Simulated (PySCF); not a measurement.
# Run report: SiHClO2F, geometry relaxation

- system: SiHClO2F, multiplicity 2, SMILES [O][Si](O)(F)Cl
- method: PBE0-D3(BJ)/def2-SVP geometry optimisation, gas phase (PySCF 2.14.0)

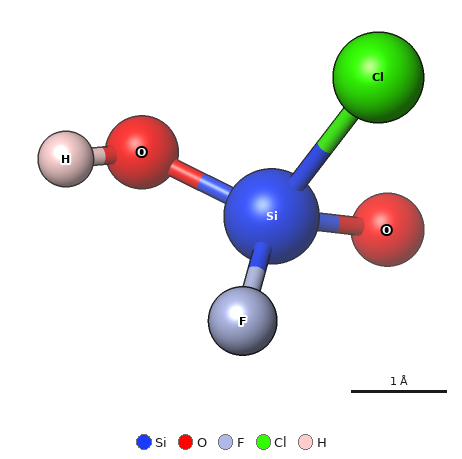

Figure 1. The structure as given in the input (ball-and-stick view, seen on its broad side). Bond lengths as drawn: Cl–Si 2.16 Å, F–Si 1.60 Å, H–O 0.96 Å and O–Si 1.53 to 1.58 Å.

Key numbers

```json
{"quantity": "outcome", "value": "converged"}
{"quantity": "total energy", "value": "−999.747916 hartree"}
{"quantity": "⟨S²⟩", "value": "0.753"}
{"quantity": "dipole moment", "value": "2.36 D"}
{"quantity": "point group", "value": "C1"}
{"quantity": "hardware", "value": "1 CPU thread, shared host"}
{"quantity": "wall time", "value": "1.7 min"}
{"quantity": "peak memory", "value": "0.43 GiB"}
```

The input
```
{"job": {"xc": "PBE0", "basis": "def2-SVP", "d3": "d3bj", "grid": 2, "kind": "geom", "shake": 0.01}, "charge": 0, "multiplicity": 2}
Si    -0.190297    -0.291750     0.175924
O      1.265708     0.316411     0.278721
F     -0.298779    -1.121070    -1.189825
Cl    -1.548223     1.341711    -0.197776
O     -1.064418    -0.657666     1.381680
H      1.857050     0.380357    -0.471815
```

The first line tells a small driver script what to run in PySCF; the rest is the geometry in Å.

Launch command:
```bash
OMP_NUM_THREADS=1 python <driver script> task.json out
```

The program's output
```
step   0  E = -999.72726833  max force = 0.078030
step   1  E = -999.73993612  max force = 0.030059
step   2  E = -999.74526499  max force = 0.013313
step   3  E = -999.74504199  max force = 0.014700
step   4  E = -999.74731655  max force = 0.009848
step   5  E = -999.74782855  max force = 0.002824
step   6  E = -999.74789309  max force = 0.000863
step   7  E = -999.74791168  max force = 0.000502
step   8  E = -999.74791582  max force = 0.000401
optimisation converged
```

Trajectory as extended XYZ (Å, eV, eV/Å), 9 frames, from step=0 to step=8
```
6
Properties=species:S:1:pos:R:3:forces:R:3 step=0 energy=-27203.96461
Si   -0.1903   -0.2918    0.1759   -0.3364   2.1787  -4.0125
O     1.2657    0.3164    0.2787    1.4733   0.2023   0.6872
F    -0.2988   -1.1211   -1.1898    0.1812  -0.5205   0.0957
Cl   -1.5482    1.3417   -0.1978    0.3742  -0.5778   0.2595
O    -1.0644   -0.6577    1.3817   -1.7499  -1.2147   3.1137
H     1.8571    0.3804   -0.4718    0.0576  -0.0680  -0.1436
6
Properties=species:S:1:pos:R:3:forces:R:3 step=1 energy=-27204.30932
Si   -0.2702   -0.1436    0.0815    1.5319  -0.8302  -0.7064
O     1.2739    0.2944    0.3076    0.1566   0.3366   0.4207
F    -0.1840   -1.1549   -1.1652   -0.3889  -0.0983  -0.0702
Cl   -1.5885    1.2966   -0.1989   -1.0744   1.5457  -0.7135
O    -1.0962   -0.6112    1.3848   -0.1842  -0.8582   1.1004
H     1.8861    0.2866   -0.4329   -0.0409  -0.0955  -0.0311
6
Properties=species:S:1:pos:R:3:forces:R:3 step=2 energy=-27204.45433
Si   -0.2402   -0.1755    0.0586   -0.5928   0.6846  -0.4191
O     1.2756    0.3336    0.3507   -0.0335  -0.2421  -0.1902
F    -0.3372   -1.1978   -1.1812    0.3424   0.1556   0.1749
Cl   -1.5803    1.3583   -0.2877    0.2949  -0.1874  -0.1023
O    -1.0092   -0.6798    1.4054   -0.1152  -0.4154   0.5900
H     1.9124    0.3291   -0.3688    0.1042   0.0047  -0.0532
6
Properties=species:S:1:pos:R:3:forces:R:3 step=3 energy=-27204.44826
Si   -0.2946   -0.1262    0.1007    0.0760   0.6588  -0.7118
O     1.2599    0.2953    0.3236    0.0230   0.3957   0.4827
F    -0.1867   -1.1313   -1.1477   -0.5318  -0.1505  -0.1611
Cl   -1.6214    1.4241   -0.3262    0.6195  -0.7559   0.1910
O    -1.0003   -0.7491    1.4508   -0.0863  -0.0814   0.2025
H     1.8644    0.2550   -0.4243   -0.1004  -0.0667  -0.0033
6
Properties=species:S:1:pos:R:3:forces:R:3 step=4 energy=-27204.51015
Si   -0.2754   -0.1393    0.0832   -0.2316   0.5064  -0.4320
O     1.2641    0.3172    0.3406   -0.0248   0.0617   0.1184
F    -0.2702   -1.1559   -1.1614   -0.0763  -0.0008   0.0004
Cl   -1.5916    1.3983   -0.3308    0.3857  -0.4240   0.0994
O    -0.9892   -0.7413    1.4407   -0.0328  -0.1127   0.2192
H     1.8835    0.2888   -0.3954   -0.0203  -0.0306  -0.0054
6
Properties=species:S:1:pos:R:3:forces:R:3 step=5 energy=-27204.52409
Si   -0.2793   -0.1338    0.0755   -0.0760   0.1274  -0.1452
O     1.2569    0.3250    0.3462    0.0333   0.0079   0.0301
F    -0.2924   -1.1522   -1.1668    0.0099  -0.0184  -0.0091
Cl   -1.5712    1.3861   -0.3361    0.0309  -0.0177  -0.0019
O    -0.9729   -0.7484    1.4448   -0.0013  -0.0801   0.1230
H     1.8799    0.2912   -0.3865    0.0033  -0.0192   0.0031
6
Properties=species:S:1:pos:R:3:forces:R:3 step=6 energy=-27204.52584
Si   -0.2836   -0.1280    0.0723   -0.0218   0.0099  -0.0352
O     1.2537    0.3274    0.3476    0.0156   0.0048   0.0031
F    -0.2981   -1.1482   -1.1692    0.0134  -0.0020  -0.0063
Cl   -1.5708    1.3890   -0.3399   -0.0209   0.0325  -0.0093
O    -0.9590   -0.7571    1.4489    0.0071  -0.0297   0.0444
H     1.8791    0.2847   -0.3827    0.0066  -0.0156   0.0033
6
Properties=species:S:1:pos:R:3:forces:R:3 step=7 energy=-27204.52635
Si   -0.2872   -0.1232    0.0707    0.0016  -0.0258   0.0154
O     1.2519    0.3285    0.3471   -0.0036   0.0119  -0.0062
F    -0.3002   -1.1430   -1.1717    0.0011   0.0101  -0.0041
Cl   -1.5744    1.3938   -0.3407   -0.0098   0.0115   0.0008
O    -0.9481   -0.7633    1.4524    0.0068   0.0061  -0.0088
H     1.8792    0.2750   -0.3808    0.0040  -0.0139   0.0029
6
Properties=species:S:1:pos:R:3:forces:R:3 step=8 energy=-27204.52646
Si   -0.2882   -0.1216    0.0705    0.0048  -0.0206   0.0196
O     1.2517    0.3290    0.3458   -0.0063   0.0140  -0.0062
F    -0.3014   -1.1392   -1.1737   -0.0033   0.0089  -0.0038
Cl   -1.5764    1.3960   -0.3385   -0.0010   0.0004   0.0054
O    -0.9445   -0.7643    1.4535    0.0039   0.0102  -0.0174
H     1.8800    0.2680   -0.3806    0.0021  -0.0129   0.0024
```

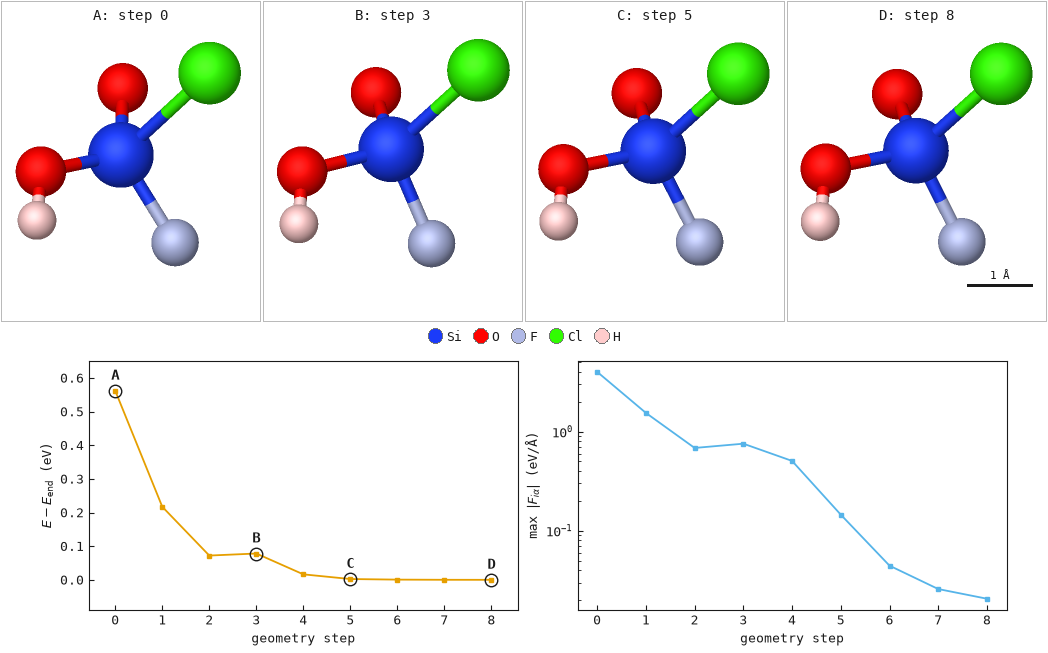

Figure 2. Frames of the relaxation (ball-and-stick view, seen at a tilt) above the curves, on which the letters mark them (steps are counted from 0).

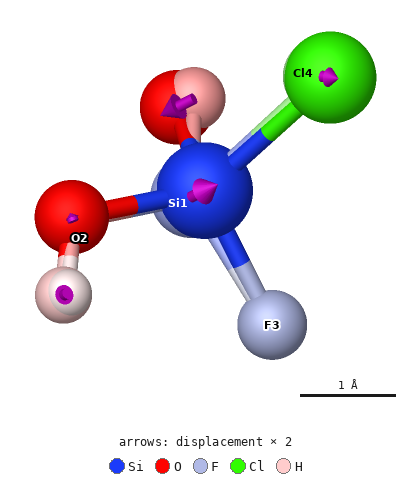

Figure 3. Start (faint) and end (solid) with the displacements as pink arrows, magnified 2 times (ball-and-stick view, seen at a tilt). The two geometries are laid on each other by the best rigid fit. The largest moves after the best rigid fit, 0.22 Å, are those of Si1 and O5. By element the largest moves are O 0.22 Å, Si 0.22 Å, H 0.11 Å, Cl 0.11 Å, F 0.02 Å. Distances before and after: Si1–O5 1.534 → 1.660 Å, Si1–Cl4 2.157 → 2.032 Å, Si1–O2 1.581 → 1.628 Å, Si1–F3 1.602 → 1.607 Å. Among the angles that change: O2–Si1–O5 124.4° → 109.9°, Cl4–Si1–O5 87.6° → 101.9°, O2–Si1–Cl4 107.4° → 115.3°. The energy falls by 0.562 eV in 8 geometry steps. Largest force component: 4 eV/Å at the start, 0.021 eV/Å at the end. (Atoms are counted from 1 in the order of the input.)

Hardware used: one thread of Arm Neoverse N1. The machine was shared with other jobs.
